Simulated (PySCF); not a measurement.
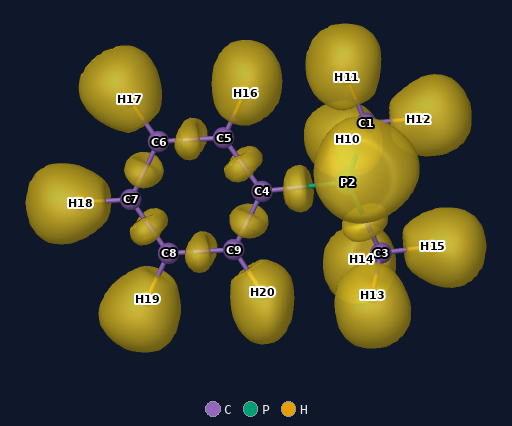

The picture shows: C₈H₁₁P. Isosurface of the ELF at 0.8 (yellow), seen across its widest extent. Only the valence region is drawn (cores and ρ < 0.01 e/Å³ removed).

Geometry: GFN2-xTB.

All numbers below come from PySCF 2.14.0, PBE0/pcSseg-1, SCF density, gas phase, non-relativistic.

```yaml
atoms:
  - { symbol: C, position_ang: [-2.0895, 1.3391, 0.4868] }
  - { symbol: P, position_ang: [-1.4334, 0.4757, -1.0209] }
  - { symbol: C, position_ang: [-2.2572, -1.1558, -0.7201] }
  - { symbol: C, position_ang: [0.2597, 0.1348, -0.3971] }
  - { symbol: C, position_ang: [1.0629, 1.2309, -0.0902] }
  - { symbol: C, position_ang: [2.3630, 1.0570, 0.3427] }
  - { symbol: C, position_ang: [2.8910, -0.2190, 0.4553] }
  - { symbol: C, position_ang: [2.1117, -1.3130, 0.1228] }
  - { symbol: C, position_ang: [0.8072, -1.1392, -0.3067] }
  - { symbol: H, position_ang: [-1.8720, 0.7697, 1.3894] }
  - { symbol: H, position_ang: [-1.6484, 2.3295, 0.5674] }
  - { symbol: H, position_ang: [-3.1669, 1.4504, 0.3760] }
  - { symbol: H, position_ang: [-1.9472, -1.8729, -1.4775] }
  - { symbol: H, position_ang: [-2.0320, -1.5401, 0.2740] }
  - { symbol: H, position_ang: [-3.3319, -1.0074, -0.8163] }
  - { symbol: H, position_ang: [0.6596, 2.2288, -0.1948] }
  - { symbol: H, position_ang: [2.9693, 1.9174, 0.5876] }
  - { symbol: H, position_ang: [3.9072, -0.3585, 0.7938] }
  - { symbol: H, position_ang: [2.5209, -2.3109, 0.1964] }
  - { symbol: H, position_ang: [0.2208, -2.0062, -0.5715] }
```

> Describe the localisation domains.

At this value the surface marks out six regions between bonded C–C atoms (shared pairs), three regions between bonded C–P atoms (shared pairs), eleven regions around hydrogen nuclei and one lobe on P, pointing away from the bonds (lone pairs).

Values along some short contacts:
C–C (1.38 Å): the ELF peaks at about 0.95 between the atoms: a covalent bond. C–P (1.84 Å): the ELF peaks at about 0.95 between the atoms; a covalent bond.

The PBE0/pcSseg-1 NMR shielding run behind this (20 atoms in its input) took 51 s of wall time on one thread (processor not recorded).
